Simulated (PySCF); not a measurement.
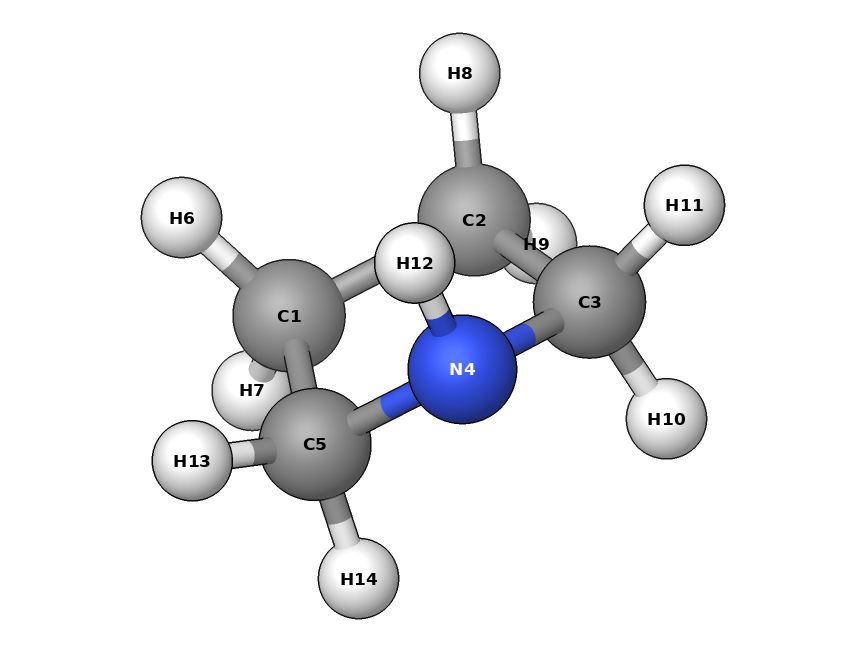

The computed structure is the end point of a GFN2-xTB optimisation. No frequency run is at hand to confirm it as a minimum. Method: delta-SCF UKS SCAN, pcX-2 on the ionised atom, pcseg-1 elsewhere, spin-free X2C (PySCF 2.14.0).

Give the core-electron binding energies (to vacuum) of C1 1s, C3 1s, N4 1s.

```json
{"atom": "C1", "level": "1s", "binding energy (eV)": "290.3"}
{"atom": "C3", "level": "1s", "binding energy (eV)": "291.1"}
{"atom": "N4", "level": "1s", "binding energy (eV)": "404.6"}
```

Time and hardware: the PySCF run behind this (14 atoms in its input) needed 28 s of wall time on one thread (processor not recorded).
